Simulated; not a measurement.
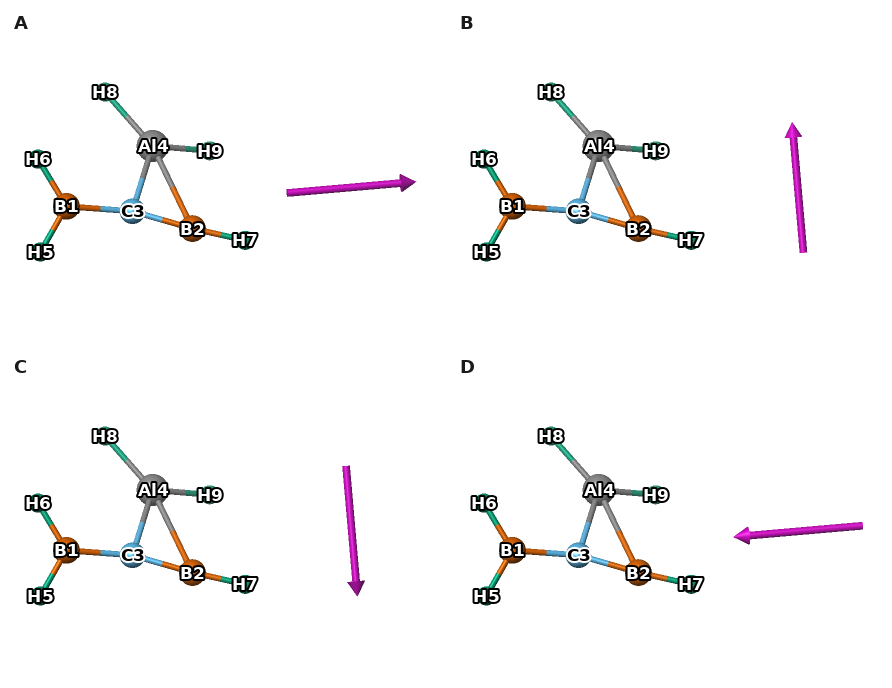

The same molecule four times, each with an arrow. Computed geometry: PBE-D4/def2-SVP optimisation. No frequency run is at hand to confirm it as a minimum. Properties computed with RKS PBE-D4/def2-SVP.

Question: Which arrow points along the dipole moment, from the negative to the positive end?

Answer: A. The dipole moment is 1.36 D; it points from the side of H5 to the side of H7 (the outermost atoms at the two ends).

The run behind this (9 atoms in its input) took 36 s on 2 threads of Intel Xeon Platinum 8259CL. The host was shared, so the time is rough. The program was a development build.
